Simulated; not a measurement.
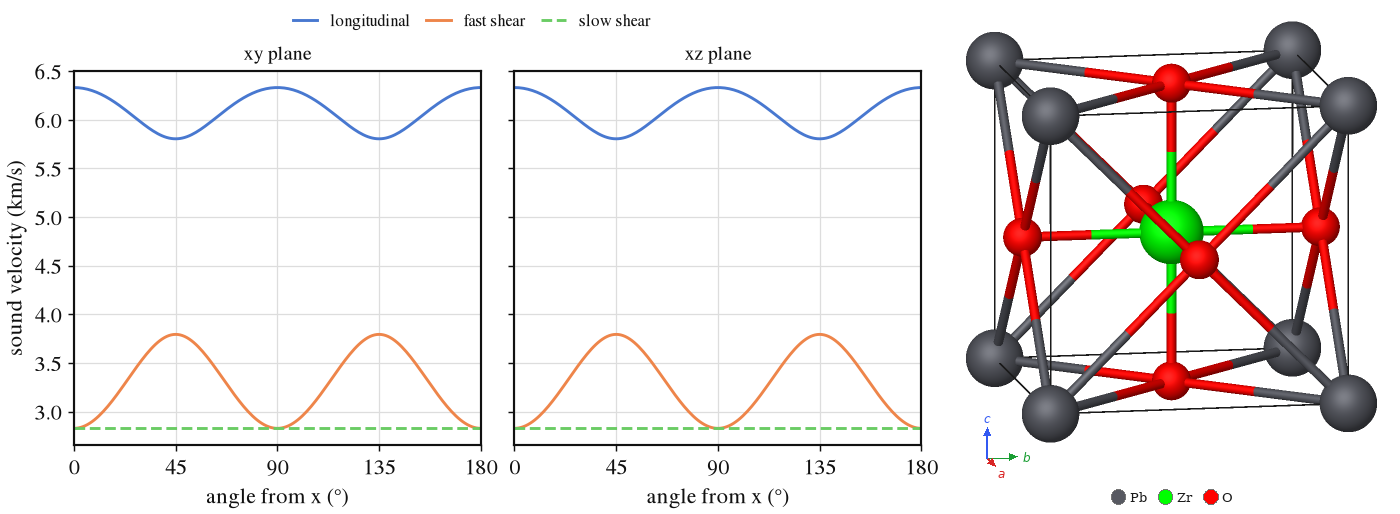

Caption: Sound velocities against the direction of travel in the xy and xz planes, from the elastic constants and the density for ZrPbO₃, space group Pm-3m (No. 221) (cell built by us, not taken from a database). The cell is drawn beside the plot.

Along x the longitudinal wave runs at 6.33 km/s and the transverse ones at 2.83 and 2.83 km/s, the same along y and z; along x + y they run at 5.80, 3.79 and 2.83 km/s (density 8.1 g/cm³). Over all directions E runs from 172 to 284 GPa, a ratio of 1.65. E is 284 GPa along x, y and z alike, and 172 GPa along the body diagonal x + y + z. The Hill averages are K = 169 GPa and G = 82 GPa, Poisson's ratio 0.29; K/G = 2.06.

Calculation: elastic stress-strain coefficients at zero temperature from small strains of the given cell, Voigt order xx yy zz yz xz xy, Cartesian axes of the cell vectors; plane waves with PAW datasets, Γ-centred k mesh. Level: PBEsol, no spin polarisation.

```csv
setting,value
wave cutoff,420 eV
k mesh,8×8×8
occupations,fixed
ions,relaxed
strain amplitude,0.002
```

Starting cell:
```
CELL_PARAMETERS angstrom
4.14170 0.00000 0.00000
0.00000 4.14170 0.00000
0.00000 0.00000 4.14170
ATOMIC_POSITIONS crystal
Pb 0.00000 0.00000 0.00000
Zr 0.50000 0.50000 0.50000
O 0.50000 0.50000 0.00000
O 0.50000 0.00000 0.50000
O 0.00000 0.50000 0.50000
```

Caveats: cell is a saddle point at the zone centre.

Input of the run:
```
crystal:
  lattice:
    - [4.1417, 0.0, 0.0]
    - [0.0, 4.1417, 0.0]
    - [0.0, 0.0, 4.1417]
  atoms:
    - { symbol: Pb, position: [0.0, 0.0, 0.0] }
    - { symbol: Zr, position: [0.5, 0.5, 0.5] }
    - { symbol: O, position: [0.5, 0.5, 0.0] }
    - { symbol: O, position: [0.5, 0.0, 0.5] }
    - { symbol: O, position: [0.0, 0.5, 0.5] }
basis:
  ecutwfc: 420
kpoints:
  mp_grid: { grid: [8, 8, 8] }
hamiltonian:
  xc: pbesol
scf:
  occupations: { method: fixed }
output:
  forces: true
  stress: true
  eigenvalues: true
elastic:
  mode: relaxed_ion
  stencil: two_point
```

Launched with:
```bash
dft run input.yaml --threads 2 --pin off --max-ram 6144MiB --backend cpu --events-out ev --progress --plain --runs-dir out
```

Timing: the PBEsol elastic-constant run behind this (5 atoms in its input) took 24 s (wall time) on 2 threads of Arm Neoverse V2, with a peak memory of 0.49 GiB. The host was shared, so the time is rough. The program was a development build.
